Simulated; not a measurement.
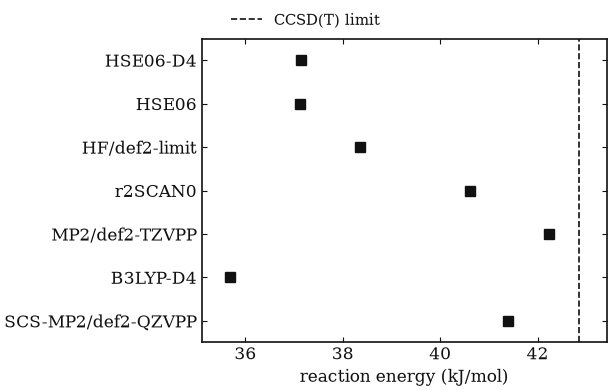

Electronic reaction energy of C₃H₈BF (BC(C)(C)F) + CH₅AlFN (C[NH][AlH][F]) → C₂H₇AlFN (C[N](C)[AlH][F]) + C₂H₆BF (BC(C)F) (SMILES in brackets) at several levels (functionals in def2-TZVPP unless a basis is named), isolated molecules at PBE0-D4 triple-zeta geometries, minima by their frequencies, no zero-point or thermal terms. The line is frozen-core CCSD(T) at the basis limit (MP2 extrapolated from triple and quadruple zeta, plus CCSD(T) less MP2 in a smaller set). No dispersion term is added to HSE06 and r2SCAN0. The distance of MP2/def2-TZVPP and SCS-MP2/def2-QZVPP to the limit includes basis error.

What do zero-point energy and temperature add?

Zero-point change 1.2 kJ/mol; at 298.15 K and 1 bar the CCSD(T) limit plus thermal terms gives an enthalpy of reaction of 43.2 and a free energy of 45.3 kJ/mol (harmonic PBE0-D4 modes, ideal gas).

Give the values.

| level | kJ/mol | less CCSD(T) limit |
| --- | --- | --- |
| HSE06-D4 | 37.1 | −5.7 |
| HSE06 | 37.1 | −5.7 |
| HF/def2-limit | 38.4 | −4.5 |
| r2SCAN0 | 40.6 | −2.2 |
| MP2/def2-TZVPP | 42.2 | −0.6 |
| B3LYP-D4 | 35.7 | −7.2 |
| SCS-MP2/def2-QZVPP | 41.4 | −1.5 |
| CCSD(T) limit | 42.8 | 0.0 |

Known limits of this run: one conformer of each flexible molecule.
